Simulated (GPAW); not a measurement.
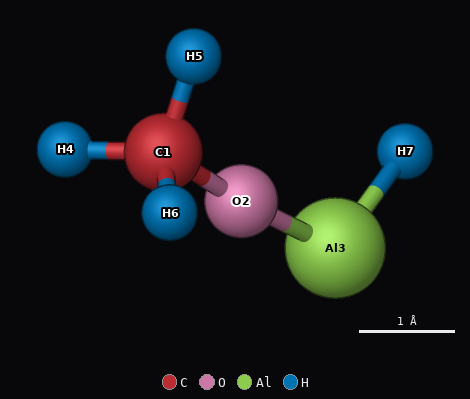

Fig. 1: The input geometry (ball-and-stick view, seen at a tilt; atoms are numbered from 1 in the order of the input). Sticks mark near contacts.

## Run report: CH$_{4}$AlO, property calculation (part 1 of 2)

The run: property calculation of CH$_{4}$AlO, multiplicity 2. Method and program: PBE/dzp, UKS, scalar-relativistic datasets (GPAW 26.7.0).

The geometry comes from this level: GFN2-xTB.

The input (sp.py)
```python
import numpy as np
from ase import Atoms
from ase.units import Bohr, Debye
from gpaw import GPAW

# Atomic positions
positions_bohr = np.array(
              [[ -1.193551,   1.580737,  -0.010526],
               [ -0.057504,  -0.801603,  -0.256152],
               [  1.464443,  -3.520390,  -0.445975],
               [ -0.940706,   2.657635,  -1.751927],
               [ -0.330948,   2.613397,   1.551579],
               [ -3.208320,   1.354953,   0.360314],
               [  4.266586,  -3.884748,   0.552707]])
molecule = Atoms('COAlHHHH', positions=positions_bohr * Bohr)
molecule.center(vacuum=4.5)
molecule.set_initial_magnetic_moments([0.333333, 0.333333, 0.333333, 0.0, 0.0, 0.0, 0.0])

# Ground state
dft = GPAW(mode='lcao',
           basis='dzp',
           h=0.18,
           xc='PBE',
           occupations={'name': 'fermi-dirac', 'width': 0.0, 'fixmagmom': True},
           maxiter=150,
           symmetry='off',
           txt='-')
molecule.calc = dft

energy = molecule.get_potential_energy()
print(f'Energy = {energy:.5f} eV')
forces = molecule.get_forces()
print('Forces (eV/Ang)')
for symbol, f in zip(molecule.symbols, forces):
    print(f'{symbol:2} {f[0]:9.4f} {f[1]:9.4f} {f[2]:9.4f}')
dipole = molecule.get_dipole_moment() / Debye
print(f'Dipole                  {np.linalg.norm(dipole):.3f} D')
print('Moments:', molecule.get_magnetic_moments().round(3))
```

Launch command:
```bash
python3 sp.py
```

The program's output
```
__  _  _
 | _ |_)|_||  |
 |__||  | ||/\| - 26.7.0

units:  Angstrom and eV
cores:  1
OpenMP: False

Versions:
  Python: 3.12.14
  ASE:    3.29.0
  Numpy:  2.5.5
  Scipy:  1.18.1
  Libxc:  7.0.0

        _gpaw.cpython-312-aarch64-linux-gnu.so

Input parameters:
  mode=LCAO(),
  basis={'default': 'dzp'},
  h=0.18,
  maxiter=150,
  occupations=Occupations(name='fermi-dirac', width=0.0, fixmagmom=True),
  symmetry=Symmetry(point_group=False, time_reversal=False),
  xc=XC(name='PBE')
         .-------------------------------.
        /|                               |
       / |                               |
      /  |                               |
     /   |                               |
    /    |                               |
   /     |                               |
  /      |                               |
 *       |           H                   |
 |       |                               |
 |       |       H CH                    |
 |       |          O    H               |
 |       |           Al                  |
 |       .-------------------------------.
 |      /                               /
 |     /                               /
 |    /                               /
 |   /                               /
 |  /                               /
 | /                               /
 |/                               /
 *-------------------------------*

Atoms  # Å, Bohr magnetons
|   | symbol |        x |        y |        z |    initial magnetic moments |
|---|--------|----------|----------|----------|-----------------------------|
| 0 |      C | 5.566170 | 7.392210 | 5.421510 | ( 0.0000,  0.0000,  0.3333) |
| 1 |      O | 6.167340 | 6.131530 | 5.291530 | ( 0.0000,  0.0000,  0.3333) |
| 2 |     Al | 6.972720 | 4.692810 | 5.191080 | ( 0.0000,  0.0000,  0.3333) |
| 3 |      H | 5.699970 | 7.962080 | 4.500000 | ( 0.0000,  0.0000,  0.0000) |
| 4 |      H | 6.022640 | 7.938670 | 6.248140 | ( 0.0000,  0.0000,  0.0000) |
| 5 |      H | 4.500000 | 7.272730 | 5.617750 | ( 0.0000,  0.0000,  0.0000) |
| 6 |      H | 8.455550 | 4.500000 | 5.719560 | ( 0.0000,  0.0000,  0.0000) |

Unit cell  # Å
| periodic |         x |         y |         z |   lengths |    angles |
|----------|-----------|-----------|-----------|-----------|-----------|
|       no | 12.955550 |  0.000000 |  0.000000 | 12.955550 | 90.000000 |
|       no |  0.000000 | 12.462080 |  0.000000 | 12.462080 | 90.000000 |
|       no |  0.000000 |  0.000000 | 10.748140 | 10.748140 | 90.000000 |

Number of symmetries: 1
Symmetry operations  # r_c * U_cc + t_c -> r_c
|   | kind |            matrix            |
|---|------|------------------------------|
| 0 |  E   |  1, 0, 0,  0, 1, 0,  0, 0, 1 |

BZ-sampling:
  Number of BZ points: 1
  Number of IBZ points: 1

  Monkhorst-Pack size: [1, 1, 1]
  Monkhorst-Pack shift: [0, 0, 0]

K-points  # in reciprocal-cell coordinates
|   |                                coordinates |     weight |
|---|--------------------------------------------|------------|
| 0 | (  0.00000000,   0.00000000,   0.00000000) | 1.00000000 |

basis functions: 59
Spin-components: 2 (collinear spins)
Bands:           15
Projectors:      27
Spin-degeneracy: 1
Datatype:        <class 'float'>

  Storage: CPU
  Wave functions: 14_160 bytes (14_160 per core)

Parallelization:
  kpt:    1
  domain: 1
  band:   1

Density:
  Valence electrons: 17.0
  Components: 2
  Grid points: [72 68 60]
  Charge: 0.0  # |e|

Potential:
  Grid points: [72 68 60]

species:
  C:
    name:    Carbon
    Z:       6.0
    valence: 4
    core:    2
    charge:  0.0  # [|e|]
    file:    C.PBE.gz
    compensation charges:
      type: gauss
      rc: 0.20  # [Å]
      lmax: 2
    cutoffs:
      filter: 1.14  # [Å]
      core: 1.14  # [Å]
    projectors
    | kind |    occ | energy [eV] | rcut [Å] |
    |------|--------|-------------|----------|
    |   2s |  2.000 |     -13.751 |    0.635 |
    |   2p |  2.000 |      -5.284 |    0.635 |
    |    s |        |      13.461 |    0.635 |
    |    p |        |      21.927 |    0.635 |
    |    d |        |       0.000 |    0.635 |

    LCAO basis set for C:
      Name: dzp
      File: C.dzp.basis.gz
      Number of radial functions: 5
      Number of spherical harmonics: 13
        l=0, rc=5.5469 Bohr: 2s-sz confined orbital
        l=1, rc=6.6719 Bohr: 2p-sz confined orbital
        l=0, rc=3.0312 Bohr: 2s-dz split-valence wave
        l=1, rc=3.7500 Bohr: 2p-dz split-valence wave
        l=2, rc=6.6719 Bohr: d-type Gaussian polarization
      Number of RI-basis functions 0

  O:
    name:    Oxygen
    Z:       8.0
    valence: 6
    core:    2
    charge:  0.0  # [|e|]
    file:    O.PBE.gz
    compensation charges:
      type: gauss
      rc: 0.21  # [Å]
      lmax: 2
    cutoffs:
      filter: 1.17  # [Å]
      core: 0.83  # [Å]
    projectors
    | kind |    occ | energy [eV] | rcut [Å] |
    |------|--------|-------------|----------|
    |   2s |  2.000 |     -23.961 |    0.688 |
    |   2p |  4.000 |      -9.029 |    0.598 |
    |    s |        |       3.251 |    0.688 |
    |    p |        |      18.182 |    0.598 |
    |    d |        |       0.000 |    0.619 |

    LCAO basis set for O:
      Name: dzp
      File: O.dzp.basis.gz
      Number of radial functions: 5
      Number of spherical harmonics: 13
        l=0, rc=4.3438 Bohr: 2s-sz confined orbital
        l=1, rc=5.3906 Bohr: 2p-sz confined orbital
        l=0, rc=2.2969 Bohr: 2s-dz split-valence wave
        l=1, rc=2.8906 Bohr: 2p-dz split-valence wave
        l=2, rc=5.3906 Bohr: d-type Gaussian polarization
      Number of RI-basis functions 0

  Al:
    name:    Aluminium
    Z:       13.0
    valence: 3
    core:    10
    charge:  0.0  # [|e|]
    file:    Al.PBE.gz
    compensation charges:
      type: gauss
      rc: 0.34  # [Å]
      lmax: 2
    cutoffs:
      filter: 1.91  # [Å]
      core: 2.36  # [Å]
    projectors
    | kind |    occ | energy [eV] | rcut [Å] |
    |------|--------|-------------|----------|
    |   3s |  2.000 |      -7.753 |    1.085 |
    |   3p |  1.000 |      -2.712 |    1.085 |
    |    s |        |      19.459 |    1.085 |
    |    p |        |      24.499 |    1.085 |
    |    d |        |       0.000 |    1.085 |

    LCAO basis set for Al:
      Name: dzp
      File: Al.dzp.basis.gz
      Number of radial functions: 5
      Number of spherical harmonics: 13
        l=0, rc=7.8750 Bohr: 3s-sz confined orbital
        l=1, rc=10.4219 Bohr: 3p-sz confined orbital
        l=0, rc=4.6094 Bohr: 3s-dz split-valence wave
        l=1, rc=6.2812 Bohr: 3p-dz split-valence wave
        l=2, rc=10.4219 Bohr: d-type Gaussian polarization
      Number of RI-basis functions 0

  H:
    name:    Hydrogen
    Z:       1.0
    valence: 1
    core:    0
    charge:  0.0  # [|e|]
    file:    H.PBE.gz
    compensation charges:
      type: gauss
      rc: 0.15  # [Å]
      lmax: 2
    cutoffs:
      filter: 0.85  # [Å]
      core: 0.53  # [Å]
    projectors
    | kind |    occ | energy [eV] | rcut [Å] |
    |------|--------|-------------|----------|
    |   1s |  1.000 |      -6.494 |    0.476 |
    |    s |        |      20.717 |    0.476 |
    |    p |        |       0.000 |    0.476 |

    LCAO basis set for H:
      Name: dzp
      File: H.dzp.basis.gz
      Number of radial functions: 3
      Number of spherical harmonics: 5
        l=0, rc=6.4219 Bohr: 1s-sz confined orbital
        l=0, rc=3.6094 Bohr: 1s-dz split-valence wave
        l=1, rc=6.4219 Bohr: p-type Gaussian polarization
      Number of RI-basis functions 0

Reference energy: -9721.864330  # eV

eigensolver:
  <gpaw.new.lcao.eigensolver.LCAOEigensolver object at 0xf8e556728f50>
density mixing:
  MSR1-Mixer
  Pratt-step length: 0.05
  Maximum mixing coefficient: 0.75
  Old densities: 10
  SVD Regularization: 0.005
  Good broyden scale: 1.0
  Trust region scale: 1.0
  Backstep threshold: 4.0
  History deletion threshold: 6.0
  Fourier metric: weight=20.0, sigma=0.015

occupation numbers:
  Fixed magnetic moment: 1.000
  # Zero width

FastPoissonSolver using
    Stencil: 6*3+1=19 point O(h^6) finite-difference Laplacian
    FFT axes: []
    FST axes: [np.int64(2), np.int64(1), np.int64(0)]

xc functional:
  name: PBE with 2 nearest neighbor stencil
interpolation: tri-quintic # 5. degree polynomial

         .-------------------------------.
        /|                               |
       / |                               |
      /  |                               |
     /   |                               |
    /    |                               |
   /     |                               |
  /      |                               |
 *       |           H                   |
 |       |                               |
 |       |       H CH                    |
 |       |          O    H               |
 |       |           Al                  |
 |       .-------------------------------.
 |      /                               /
 |     /                               /
 |    /                               /
 |   /                               /
 |  /                               /
 | /                               /
 |/                               /
 *-------------------------------*
```

Run time: the GPAW run behind this (7 atoms in its input) took 21 s (wall time) on one thread of Arm Neoverse V1. The host was shared, so the time is rough.
